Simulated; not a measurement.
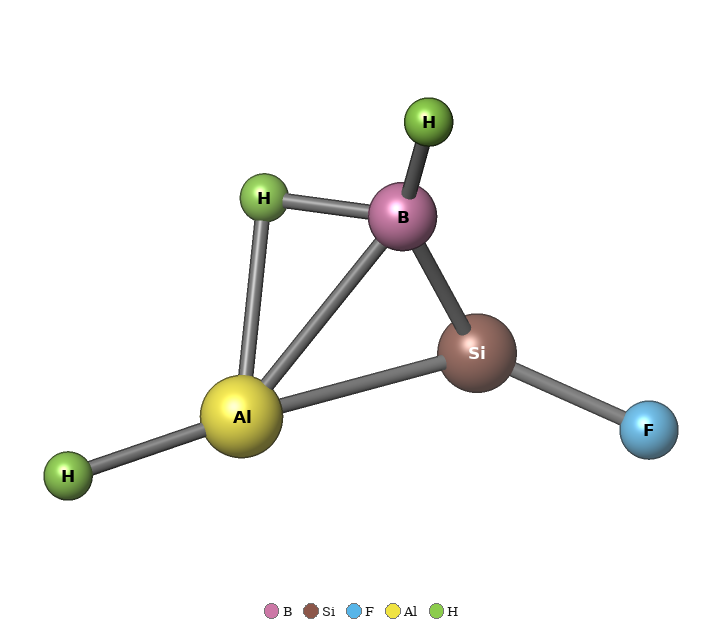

The computed structure is the end point of a PBE0-D4/def2-TZVP optimisation. No frequency run is at hand to confirm it as a minimum. Method: RKS PBE0-D4/def2-TZVPP.

What does the calculation give?

The species is AlBFH3Si.
- HOMO energy (Kohn–Sham orbital): −6.72 eV
- LUMO energy (Kohn–Sham orbital): −2.11 eV
- HOMO–LUMO gap: 4.61 eV
- dispersion correction: −12.4 kJ/mol

Cost: the PBE0-D4/def2-TZVPP run behind this (7 atoms in its input) took 1.7 s (wall time) on 2 threads of Intel Xeon 6975P-C. The host was shared, so the time is rough. The program was a development build.
